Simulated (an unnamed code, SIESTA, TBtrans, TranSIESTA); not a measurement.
# two Na(100) faces with their outer planes 4.4 Å apart: electron transport, part 5 of 6

Aim: how much does the transmission of two Na(100) faces with their outer planes 4.4 Å apart hang on the level of theory, and what does each level cost? The current runs along the third cell vector; the first and last atoms are layers of the leads.

SIESTA 5.4.2, TranSIESTA 5.4.2, TBtrans 5.4.2 and the unnamed code; PBE, numerical atomic orbitals (DZP), PseudoDojo norm-conserving files converted to PSML; other levels are named step by step (the session's first sound run).

So far, transmission at the Fermi level: step 4 (transmission at zero bias, case PBE, DZP) 0.504; step 5 (unnamed code, PBE, case plane waves) 0.505; step 7 (case basis SZP) 0.506; step 9 (case basis SZ) 0.366; step 13 (case basis DZ) 0.472.

## Step 15: The electrode run with other settings

This step: PBE, numerical atomic orbitals (DZP), PseudoDojo norm-conserving files converted to PSML; periodic bulk run (SIESTA 5.4.2).

System of this step: principal layer of the lead. The cell holds 4 atoms: 4 Na. Cell: a = 4.200 Å, b = 4.200 Å, c = 8.400 Å, α = 90.0°, β = 90.0°, γ = 90.0°. The structure's axis is c.

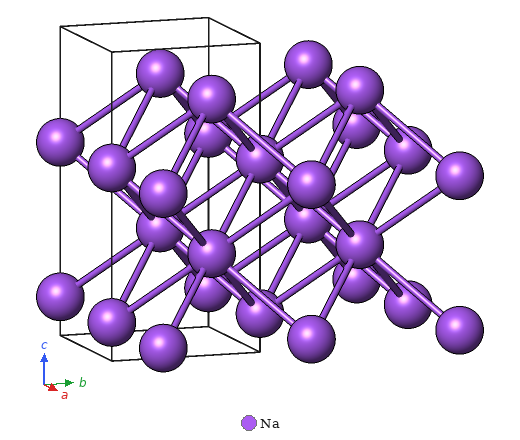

The cell of this step (sodium purple). 2×2×1 cells are drawn. Some periodic images of atoms are drawn too.

Input file ELEC.fdf:

```
SystemLabel ELEC
NumberOfAtoms 4
NumberOfSpecies 1
%block ChemicalSpeciesLabel
  1 11 Na
%endblock ChemicalSpeciesLabel
LatticeConstant 1.0 Ang
%block LatticeVectors
  4.200000 0.000000 0.000000
  0.000000 4.200000 0.000000
  0.000000 0.000000 8.400000
%endblock LatticeVectors
AtomicCoordinatesFormat Ang
%block AtomicCoordinatesAndAtomicSpecies
  0.000000 0.000000 1.050000 1
  2.100000 2.100000 3.150000 1
  0.000000 0.000000 5.250000 1
  2.100000 2.100000 7.350000 1
%endblock AtomicCoordinatesAndAtomicSpecies
XC.Functional GGA
XC.Authors PBE
PAO.BasisSize DZP
PAO.EnergyShift 0.1 Ry
PAO.SplitNorm 0.15
Mesh.Cutoff 300 Ry
ElectronicTemperature 300 K
Spin non-polarized
MaxSCFIterations 75
SCF.MustConverge true
SCF.DM.Tolerance 0.0001
SCF.H.Tolerance 0.001 eV
SCF.Mixer.Method Pulay
SCF.Mixer.Weight 0.05
SCF.Mixer.History 10
WriteMullikenPop 1
%block kgrid.MonkhorstPack
  6 0 0 0.0
  0 6 0 0.0
  0 0 12 0.0
%endblock kgrid.MonkhorstPack
Diag.ParallelOverK true
TS.HS.Save true
TS.DE.Save true
```

On the command line:

```
$ OMP_NUM_THREADS=1 mpirun -n 4 siesta ELEC.fdf > dzp.v0.lead.out
```

Output:

```text
[set-up: chosen lines alone; mixer, timer, moment and ruler lines and repeats of a warning are left out throughout]
                           *  WELCOME TO SIESTA  *
reinit: Reading from file ELEC.fdf
reinit: System Label: ELEC
Semicore shell(s) with  8 electrons included in the valence for Na
%block PAO.Basis                 # Define Basis set
# WARNING: This information might be incomplete!
Na                    4                    # Species label, number of l-shells
 n=2   0   1                         # n, l, Nzeta
   1.993
   1.000
 n=3   0   2                         # n, l, Nzeta
   5.877      4.801
   1.000      1.000
 n=2   1   1                         # n, l, Nzeta
   2.173
   1.000
 n=3   1   1                         # n, l, Nzeta
   5.877
   1.000
%endblock PAO.Basis
siesta: System type = bulk
initatomlists: Number of atoms, orbitals, and projectors:      4    36    32
redata: Spin configuration                          = none
redata: Mesh Cutoff                                 =   300.0000 Ry
redata: Max. number of SCF Iter                     =       75
Total number of electrons:    36.000000
siesta: k-grid: Number of k-points = 240
Attempting to read DM from file... Failed...
InitMesh: MESH = 48 x 48 x 90 = 207360
InitMesh: Mesh cutoff (required, used) =   300.000   317.270 Ry
[...]
iscf     Eharris(eV)        E_KS(eV)     FreeEng(eV)     dDmax    Ef(eV) dHmax(eV)
   scf:    1    -4965.817940    -4942.837658    -4942.842518  0.476920 -1.068331  8.695012
   scf:    2    -4943.515979    -4943.179039    -4943.183889  0.007986 -1.095020  8.044103
   scf:    3    -4946.327017    -4944.963250    -4944.967965  0.083478 -1.392073  0.577834
   scf:    4    -4944.881138    -4944.931343    -4944.936025  0.018901 -1.470381  1.336358
   scf:    5    -4945.000790    -4944.970563    -4944.975314  0.013129 -1.440740  0.003766
   scf:    6    -4944.969261    -4944.969983    -4944.974741  0.001646 -1.435958  0.160111
   scf:    7    -4944.971014    -4944.970565    -4944.975315  0.001576 -1.440369  0.002572
mix: Pulay -- inversion failed, > SVD [rank/size] 3 / 6
   scf:    8    -4944.970564    -4944.970564    -4944.975314  0.000021 -1.440346  0.004595
   scf:    9    -4944.970565    -4944.970564    -4944.975315  0.000018 -1.440397  0.002754
   scf:   10    -4944.970565    -4944.970565    -4944.975315  0.000011 -1.440427  0.001657
   scf:   11    -4944.970565    -4944.970565    -4944.975315  0.000007 -1.440446  0.000997
SCF Convergence by DM+H criterion
max |DM_out - DM_in|         :     0.0000065790
max |H_out - H_in|      (eV) :     0.0009967659
SCF cycle converged after 11 iterations
[...]
siesta: E_KS(eV) =            -4944.9706
[...]
Max    0.195321    constrained
[...]
siesta: Final energy (eV):
siesta:  Band Struct. =    -990.223639
siesta:       Kinetic =    3161.476118
siesta:       Hartree =    2286.318906
siesta:         Edftu =       0.000000
siesta:       Eso     =       0.000000
siesta:    Ext. field =       0.000000
siesta:         Exch. =    -721.711356
siesta:         Corr. =     -41.419105
siesta:     Bulk bias =       0.000000
siesta:   Exch.-corr. =    -763.130462
siesta:  Ion-electron =   -7733.682133
siesta:       Ion-ion =   -1895.952994
siesta:       Ekinion =       0.000000
siesta: D3 dispersion =       0.000000
siesta:         Total =   -4944.970565
siesta:         Fermi =      -1.440446
siesta: Atomic forces (eV/Ang):
siesta:      1    0.000000   -0.000000   -0.195321
siesta:      2    0.000000    0.000000    0.195321
siesta:      3   -0.000000   -0.000000   -0.195321
siesta:      4    0.000000   -0.000000    0.195321
siesta: ----------------------------------------
siesta:    Tot   -0.000000   -0.000000   -0.000000
[...]
WARNING: BASIS_ENTHALPY and BASIS_HARRIS_ENTHALPY files are deprecated. They will be removed in future releases.
[...]
Mulliken Atomic Populations:
Atom #   charge [q] valence [e]  Species
     1     0.000000    9.000000  Na
     2     0.000000    9.000000  Na
     3    -0.000000    9.000000  Na
     4    -0.000000    9.000000  Na
--------------------
 Total     0.000000
[...]
Job completed
Job completed
```

The run finished. A setting was moved off its sound value on purpose, so it serves as a test and not as the result.

The fault put into the input: orbitals cut far too short (shift = 0.1).

So large a shift cuts the orbitals short: each confined orbital is raised by that energy and loses its tail. 0.005 to 0.02 Ry is usual.

## Step 16: Self-consistent junction, 0 V, case energy shift 0.1 Ry

This step: PBE, numerical atomic orbitals (DZP), PseudoDojo norm-conserving files converted to PSML; open system by non-equilibrium Green functions (TranSIESTA 5.4.2).

System of this step: two Na(100) faces with their outer planes 4.4 Å apart. The cell holds 12 atoms: 12 Na. Cell: a = 4.200 Å, b = 4.200 Å, c = 27.500 Å, α = 90.0°, β = 90.0°, γ = 90.0°. Regions: left electrode layer, 4 atoms (4 Na); scattering region, 4 atoms (4 Na); right electrode layer, 4 atoms (4 Na). The structure's axis is c.

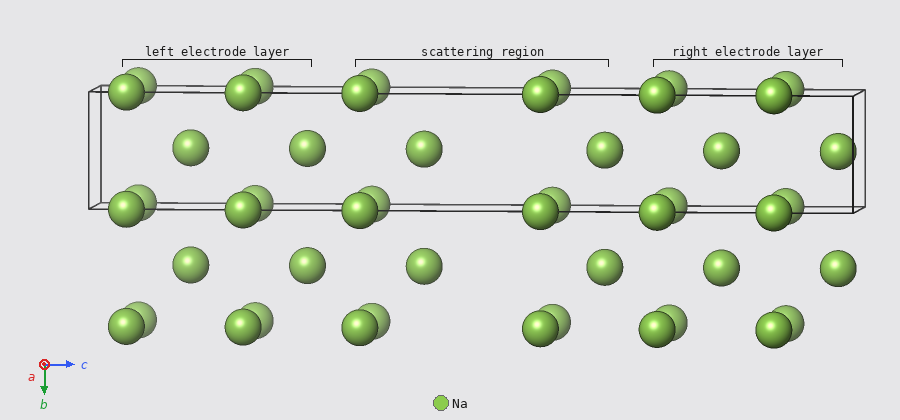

The cell of this step (sodium green). 1×2×1 cells are drawn. Some periodic images of atoms are drawn too.

Changed here: energy shift 0.1 Ry. The electrode was run again at this level first.

Input file DEV.fdf:

```
SystemLabel DEV
NumberOfAtoms 12
NumberOfSpecies 1
%block ChemicalSpeciesLabel
  1 11 Na
%endblock ChemicalSpeciesLabel
LatticeConstant 1.0 Ang
%block LatticeVectors
  4.200000 0.000000 0.000000
  0.000000 4.200000 0.000000
  0.000000 0.000000 27.500000
%endblock LatticeVectors
AtomicCoordinatesFormat Ang
%block AtomicCoordinatesAndAtomicSpecies
  0.000000 0.000000 1.050000 1
  2.100000 2.100000 3.150000 1
  0.000000 0.000000 5.250000 1
  2.100000 2.100000 7.350000 1
  0.000000 0.000000 9.450000 1
  2.100000 2.100000 11.550000 1
  0.000000 0.000000 15.950000 1
  2.100000 2.100000 18.050000 1
  0.000000 0.000000 20.150000 1
  2.100000 2.100000 22.250000 1
  0.000000 0.000000 24.350000 1
  2.100000 2.100000 26.450000 1
%endblock AtomicCoordinatesAndAtomicSpecies
XC.Functional GGA
XC.Authors PBE
PAO.BasisSize DZP
PAO.EnergyShift 0.1 Ry
PAO.SplitNorm 0.15
Mesh.Cutoff 300 Ry
ElectronicTemperature 300 K
Spin non-polarized
MaxSCFIterations 75
SCF.MustConverge true
SCF.DM.Tolerance 0.002
SCF.H.Tolerance 0.03 eV
TS.SCF.DM.Tolerance 0.0001
TS.SCF.H.Tolerance 2.205e-04 Ry
SCF.Mixer.Method Pulay
SCF.Mixer.Weight 0.05
SCF.Mixer.History 10
WriteMullikenPop 1
%block kgrid.MonkhorstPack
  6 0 0 0.0
  0 6 0 0.0
  0 0 2 0.0
%endblock kgrid.MonkhorstPack
%block TS.Elecs
  Left
  Right
%endblock TS.Elecs
%block TS.Elec.Left
  HS ELEC.TSHS
  DM-init bulk
  chemical-potential Left
  semi-inf-direction -A3
  electrode-position 1
  bulk true
  Eta 0.0001 eV
  Out-of-core true
  tbt.Out-of-core false
%endblock TS.Elec.Left
%block TS.Elec.Right
  HS ELEC.TSHS
  DM-init bulk
  chemical-potential Right
  semi-inf-direction +A3
  electrode-position end -1
  bulk true
  Eta 0.0001 eV
  Out-of-core true
  tbt.Out-of-core false
%endblock TS.Elec.Right
%block TS.ChemPots
  Left
  Right
%endblock TS.ChemPots
%block TS.ChemPot.Left
  mu V/2
  contour.eq
    begin
      C-Left
      T-Left
    end
%endblock TS.ChemPot.Left
%block TS.Contour.C-Left
  part circle
  from -80.0 eV + V/2 to -10 kT + V/2
  points 40
  method g-legendre
%endblock TS.Contour.C-Left
%block TS.Contour.T-Left
  part tail
  from prev to inf
  points 10
  method g-fermi
%endblock TS.Contour.T-Left
%block TS.ChemPot.Right
  mu -V/2
  contour.eq
    begin
      C-Right
      T-Right
    end
%endblock TS.ChemPot.Right
%block TS.Contour.C-Right
  part circle
  from -80.0 eV - V/2 to -10 kT - V/2
  points 40
  method g-legendre
%endblock TS.Contour.C-Right
%block TS.Contour.T-Right
  part tail
  from prev to inf
  points 10
  method g-fermi
%endblock TS.Contour.T-Right
TS.Elecs.Neglect.Principal true
TS.Contours.Eq.Pole 2.5 eV
%block TS.Contours.nEq
  neq
%endblock TS.Contours.nEq
%block TS.Contour.nEq.neq
  part line
  from -|V|/2 - 5 kT to |V|/2 + 5 kT
  delta 0.02 eV
  method mid-rule
%endblock TS.Contour.nEq.neq
Diag.ParallelOverK true
SaveElectrostaticPotential true
DM.UseSaveDM true
SolutionMethod transiesta
TS.Voltage 0 eV
TS.SCF.dQ.Converge false
TS.Contours.nEq.Eta 0.005 eV
```

On the command line:

```
$ OMP_NUM_THREADS=1 mpirun -n 4 siesta DEV.fdf > dzp.v0.scf0.out
```

Output:

```text
[set-up: chosen lines alone; mixer, timer, moment and ruler lines and repeats of a warning are left out throughout]
                           *  WELCOME TO SIESTA  *
reinit: Reading from file DEV.fdf
reinit: System Label: DEV
Semicore shell(s) with  8 electrons included in the valence for Na
# WARNING: This information might be incomplete!
siesta: System type = bulk
initatomlists: Number of atoms, orbitals, and projectors:     12   108    96
redata: Spin configuration                          = none
redata: Mesh Cutoff                                 =   300.0000 Ry
redata: Max. number of SCF Iter                     =       75
Total number of electrons:   108.000000
siesta: k-grid: Number of k-points = 46
Electrode: Left has very few k-points in the semi-infinite direction, at least 20 is recommended.
ts: Voltage                                         =    0.0000 Volts
ts: Electronic temperature                          =  300.000000 K
ts: Solution method                                 =    BTD
ts:           >> Electrodes <<
ts: >> Left
ts:   Semi-infinite direction for electrode         = negative wrt. E3
ts:   Chemical shift                                =    0.000000 eV
ts:   Electronic temperature                        =  300.000000 K
ts:   Bulk H, S in electrode region                 =    T
ts: >> Right
ts:   Semi-infinite direction for electrode         = positive wrt. E3
ts:   Chemical shift                                =    0.000000 eV
ts:   Electronic temperature                        =  300.000000 K
ts:   Bulk H, S in electrode region                 =    T
ts:            >> Residual contour <<
ts:    Number of poles                              =   16
ts:          >> Equilibrium contour <<
 Left principal cell is perfect!
 Right principal cell is perfect!
Attempting to read DM, EDM from TSDE file... Failed...
Attempting to read DM from file... Failed...
transiesta: Initialization run using siesta
InitMesh: MESH = 48 x 48 x 288 = 663552
InitMesh: Mesh cutoff (required, used) =   300.000   303.125 Ry
[...]
iscf     Eharris(eV)        E_KS(eV)     FreeEng(eV)     dDmax    Ef(eV) dHmax(eV)
   scf:    1   -14886.158585   -14824.126857   -14824.136853  0.470943 -1.028783 24.550753
   scf:    2   -14821.055174   -14826.083436   -14826.096174  0.144003 -1.386507 11.626621
   scf:    3   -14827.769553   -14828.141726   -14828.151517  0.050145 -1.131312 11.961381
   scf:    4   -14832.895412   -14830.782729   -14830.793216  0.079496 -1.123763  8.391677
   scf:    5   -14821.677923   -14828.720694   -14828.730334  0.156265 -1.601446 18.711884
   scf:    6   -14834.748696   -14832.799546   -14832.811149  0.123485 -1.582070  5.399140
   scf:    7   -14828.130734   -14830.927856   -14830.939541  0.140563 -1.660580 11.385081
   scf:    8   -14831.857702   -14833.080735   -14833.093356  0.184074 -1.534241  3.795654
   scf:    9   -14833.220214   -14833.165113   -14833.177197  0.016740 -1.500264  2.042220
   scf:   10   -14833.217351   -14833.241574   -14833.252984  0.017897 -1.551844  0.572696
   scf:   11   -14833.234965   -14833.239017   -14833.250160  0.003270 -1.572077  0.703405
   scf:   12   -14833.231790   -14833.236667   -14833.248036  0.004214 -1.533552  0.992180
   scf:   13   -14833.242628   -14833.244898   -14833.256301  0.004151 -1.563288  0.139240
   scf:   14   -14833.240492   -14833.243279   -14833.254743  0.002079 -1.566783  0.454305
   scf:   15   -14833.245174   -14833.245227   -14833.256652  0.001618 -1.558940  0.022940
SCF Convergence by DM+H criterion
max |DM_out - DM_in|         :     0.0016184298
max |H_out - H_in|      (eV) :     0.0229403533
SCF cycle converged after 15 iterations
[...]
*  WELCOME TO TRANSIESTA  *
[...]
transiesta: Initializing bulk DM in electrodes.
[...]
transiesta: Charge distribution, target =    108.00000
Total charge                  [Q]  :    108.00012
Device                        [D]  :     35.66824
Left                          [E1] :    35.64032
Left                 / device [C1] :     0.34578
Right                         [E2] :    35.64032
Right                / device [C2] :     0.34579
Other                         [O]  :      0.35968
Excess charge                [dQ]  :  1.24803E-04
ts-q:         D        E1        C1        E2        C2         dQ
ts-q:    35.717    35.640     0.351    35.640     0.351  0.591E-01
[...]
iscf     Eharris(eV)        E_KS(eV)     FreeEng(eV)     dDmax    Ef(eV) dHmax(eV)
ts-scf:    1   -17816.080786   -17816.042970   -17816.042970  0.018112 -1.558940  1.223555
ts-q:    35.618    35.640     0.346    35.640     0.346 -0.509E-01
ts-scf:    2   -17815.614681   -17815.893454   -17815.893454  0.021191 -1.558940  0.917281
ts-q:    35.660    35.640     0.348    35.640     0.348 -0.359E-02
ts-scf:    3   -17816.054931   -17815.969922   -17815.969922  0.008362 -1.558940  0.110563
ts-q:    35.665    35.640     0.349    35.640     0.349  0.380E-02
ts-scf:    4   -17816.000010   -17815.983963   -17815.983963  0.002082 -1.558940  0.073017
ts-q:    35.664    35.640     0.350    35.640     0.350  0.410E-02
ts-scf:    5   -17815.988756   -17815.986345   -17815.986345  0.001742 -1.558940  0.049339
ts-q:    35.661    35.640     0.349    35.640     0.349 -0.520E-03
ts-scf:    6   -17815.965332   -17815.976643   -17815.976643  0.001268 -1.558940  0.036340
ts-q:    35.675    35.640     0.350    35.640     0.350  0.157E-01
ts-scf:    7   -17816.025545   -17816.000004   -17816.000004  0.002762 -1.558940  0.261719
ts-q:    35.662    35.640     0.349    35.640     0.349 -0.891E-04
ts-scf:    8   -17815.949397   -17815.977715   -17815.977715  0.002445 -1.558940  0.029270
ts-q:    35.663    35.640     0.349    35.640     0.349  0.165E-02
ts-scf:    9   -17815.983620   -17815.980398   -17815.980398  0.000225 -1.558940  0.001628
ts-q:    35.663    35.640     0.349    35.640     0.349  0.185E-02
ts-scf:   10   -17815.981261   -17815.980797   -17815.980797  0.000072 -1.558940  0.004701
mix: Pulay -- inversion failed, > SVD [rank/size] 5 / 9
ts-q:    35.663    35.640     0.349    35.640     0.349  0.150E-02
ts-scf:   11   -17815.979259   -17815.980085   -17815.980085  0.000136 -1.558940  0.000816
ts-q:    35.663    35.640     0.349    35.640     0.349  0.154E-02
ts-scf:   12   -17815.980231   -17815.980152   -17815.980152  0.000014 -1.558940  0.000176
SCF Convergence by DM+H criterion
max |DM_out - DM_in|         :     0.0000139820
max |H_out - H_in|      (eV) :     0.0001759988
     Q(TS) - Q(dev)          :     0.0015372746
SCF cycle converged after 12 iterations
[...]
siesta: E_KS(eV) =           -14833.1790
[...]
Max    0.030251    constrained
[...]
Max    0.023678    constrained
[...]
transiesta: Charge distribution, target =    108.00000
Total charge                  [Q]  :    108.00154
Device                        [D]  :     35.66304
Left                          [E1] :    35.64032
Left                 / device [C1] :     0.34909
Right                         [E2] :    35.64032
Right                / device [C2] :     0.34909
Other                         [O]  :      0.35968
Excess charge                [dQ]  :  1.53727E-03
[...]
siesta: Final energy (eV):
siesta:  Band Struct. =   -2992.483958
siesta:       Kinetic =    9488.947260
siesta:       Hartree =    7868.753719
siesta:         Edftu =       0.000000
siesta:       Eso     =       0.000000
siesta:    Ext. field =       0.000000
siesta:         Exch. =   -2165.660016
siesta:         Corr. =    -123.954680
siesta:     Bulk bias =       0.000000
siesta:   Exch.-corr. =   -2289.614696
siesta:  Ion-electron =  -25246.712577
siesta:       Ion-ion =   -4654.552684
siesta:       Ekinion =       0.000000
siesta: D3 dispersion =       0.000000
siesta:         Total =  -14833.178978
ts:         E-dN  =       0.000000
ts:     Band Stru =   -1003.132991
ts:       Kinetic =    3165.895624
ts:      Ion-elec =  -21906.462115
ts:         Total =  -17815.980152
siesta:         Fermi =      -1.558940
[...]
WARNING: BASIS_ENTHALPY and BASIS_HARRIS_ENTHALPY files are deprecated. They will be removed in future releases.
[...]
Mulliken Atomic Populations:
Atom #   charge [q] valence [e]  Species
     1     0.000000    9.000000  Na
     2     0.000000    9.000000  Na
     3    -0.000816    9.000816  Na
     4     0.006112    8.993888  Na
     5    -0.010019    9.010019  Na
     6     0.003953    8.996047  Na
     7     0.003963    8.996037  Na
     8    -0.010024    9.010024  Na
     9     0.006110    8.993890  Na
    10    -0.000816    9.000816  Na
    11    -0.000000    9.000000  Na
    12    -0.000000    9.000000  Na
--------------------
 Total    -0.001537
dhscf: Vacuum level (max, mean) =   -0.725730   -0.801730 eV
[...]
Job completed
Job completed
```

The run finished; it serves as a test, and its numbers are not taken as the result.

The two runs compared:

```tsv
quantity	this run	sound run	difference
excess charge of the open region (e)	0.00154	-0.00238	0.00392
```

[end of part 5 of 6]

[Logs are printed without paths, hosts, clocks, repeated set-up lines and the standing remarks that a program may print on its own settings, such as how far it seeks lower states.]

[Hosts, paths, dates, database ids (printed as entryN), source tags and the programs' standing remarks are cut or masked in the printed files.]

[The hand estimate by Mott's formula is printed only where it lies within 25 % of the full integral.]
